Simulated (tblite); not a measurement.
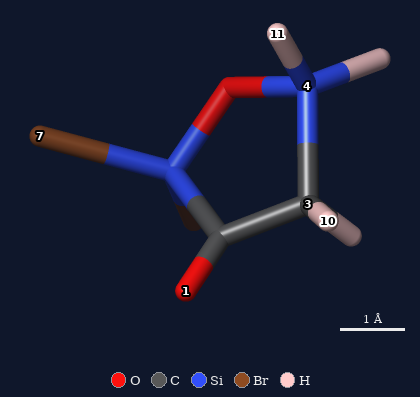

**Figure 1.** The structure as given in the input (stick view, seen at a tilt; atoms are numbered from 1 in the order of the input). Bond lengths as drawn: Br–Si 2.19 Å, C–C 1.50 Å, C–H 1.09 Å, C–O 1.20 Å, C–Si 1.91 to 1.93 Å, H–Si 1.45 Å and O–Si 1.62 to 1.65 Å.

**Frequency calculation of C2H4Br2O2Si2**

C2H4Br2O2Si2, computed with GFN2-xTB harmonic vibrations, gas phase (tblite 0.8.0).

It belongs to a series of runs on one base structure; here: CH2 replaced by C=O.

### Log
```
mode    cm-1     km/mol
  1      43.8      1.01
  2      61.5      3.44
  3      82.4      2.81
  4      85.2      8.39
  5     125.9     14.46
  6     190.6     35.14
  7     230.7      3.84
  8     336.7     19.79
  9     366.1      2.24
 10     449.3     51.01
 11     470.8     26.64
 12     500.1     36.64
 13     539.4     95.80
 14     597.9     60.76
 15     629.0      4.94
 16     669.2    183.70
 17     734.1    118.08
 18     742.8    123.49
 19     755.5    155.26
 20     790.1    207.42
 21     948.6    204.72
 22     995.9     29.05
 23    1063.4    295.71
 24    1180.9     23.49
 25    1419.0     25.08
 26    1751.4    222.47
 27    2369.4    260.06
 28    2387.3    234.61
 29    2929.1     12.73
 30    3001.4      6.60
```

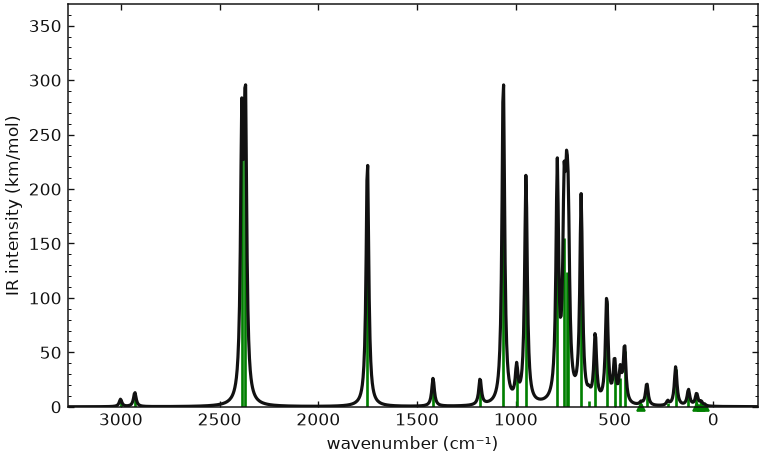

**Figure 2.** Harmonic infrared spectrum, unscaled: sticks (degenerate modes added up, dark ones marked on the axis) with a Lorentzian envelope of 16 cm⁻¹ full width, scaled to the tallest stick. 30 modes from 44 to 3001 cm⁻¹, none imaginary. The strongest line is at 1063 cm⁻¹ (296 km/mol).

The run was set up as follows.

### Input
```
{"job": {"kind": "ir", "xc": "GFN2-xTB", "basis": "xTB"}, "charge": 0, "multiplicity": 1}
O      0.322881    -1.219864    -2.147675
C      0.228861    -0.771446    -1.035348
C     -0.983063    -0.898434    -0.152748
Si    -1.121392     0.723670     0.845327
O      0.465036     1.170546     0.796789
Si     1.500328     0.384811    -0.167732
Br     2.458775     1.851176    -1.474697
Br     2.969602    -0.623501     1.111006
H     -0.770027    -1.712398     0.547868
H     -1.851535    -1.197284    -0.738627
H     -1.838142     1.765804     0.130655
H     -1.380126     0.526235     2.259154
```

The first line tells a small driver script what to run in tblite; the rest is the geometry in Å.

Launch command:
```bash
OMP_NUM_THREADS=1 python <driver script> task.json out
```

### Summary

```tsv
quantity	value
outcome	converged
total energy	−714.1195 eV
zero-point energy	37.8090 kcal/mol
hardware	1 CPU thread, shared host
wall time	1.1 s
peak memory	0.18 GiB
```

Hardware used: one thread of Arm Neoverse N1. The machine was shared with other jobs.
